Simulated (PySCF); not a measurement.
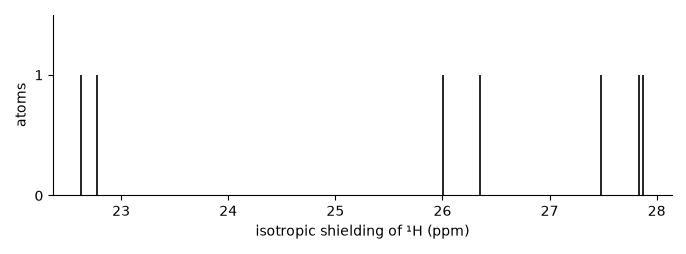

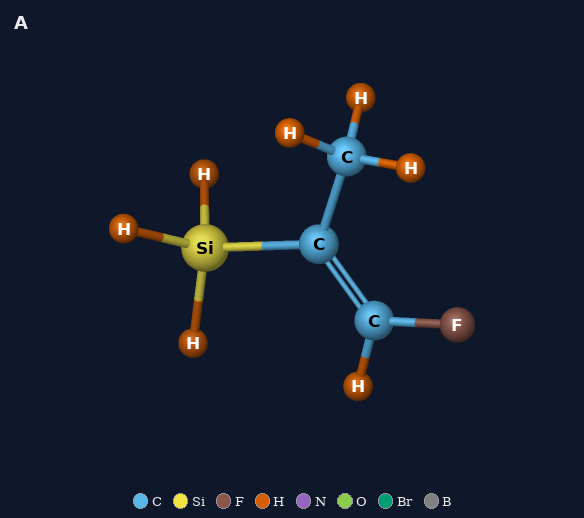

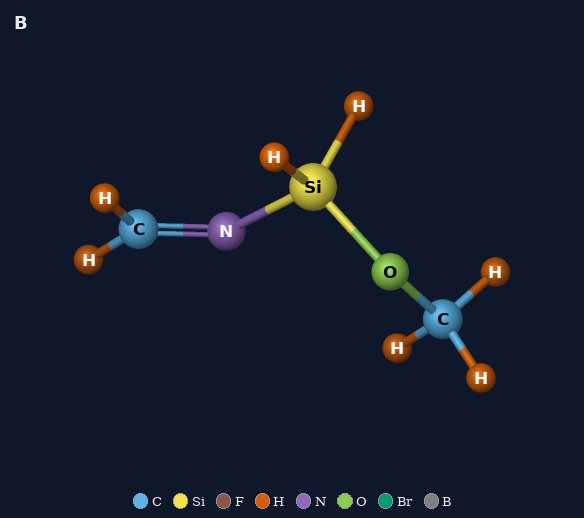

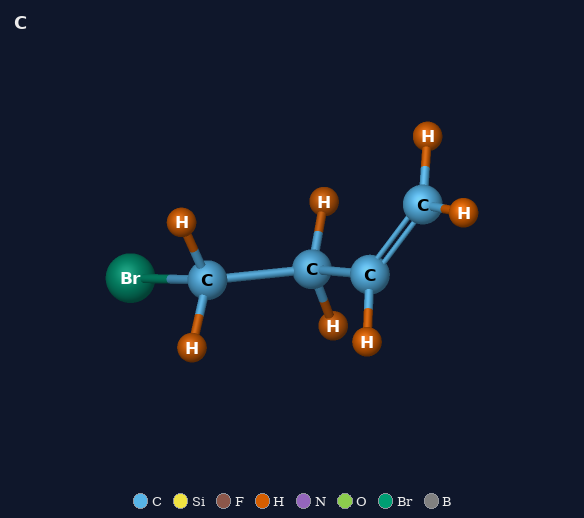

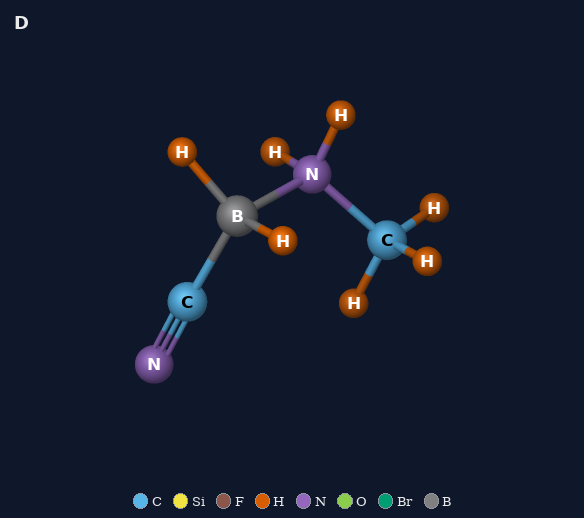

The sticks are computed shieldings of one of the molecules, for one fixed geometry (PBE0-D3(BJ)/def2-SVP) with near-equal lines merged to their mean. Low shielding means a high chemical shift. Method: GIAO PBE0/def2-TZVP NMR shielding, non-relativistic, gas phase (PySCF 2.14.0).

Match the spectrum to a structure.

B, `C=N[SiH2]OC`. Its 7 H atoms give lines at 22.63, 22.77, 26.01, 26.35, 27.48, 27.83, 27.88 ppm.

Cost: 4 timed runs behind this (PBE0/def2-TZVP NMR shielding; inputs of 12 atoms) took 16 to 22 s of wall time each, on one thread (processor not recorded).
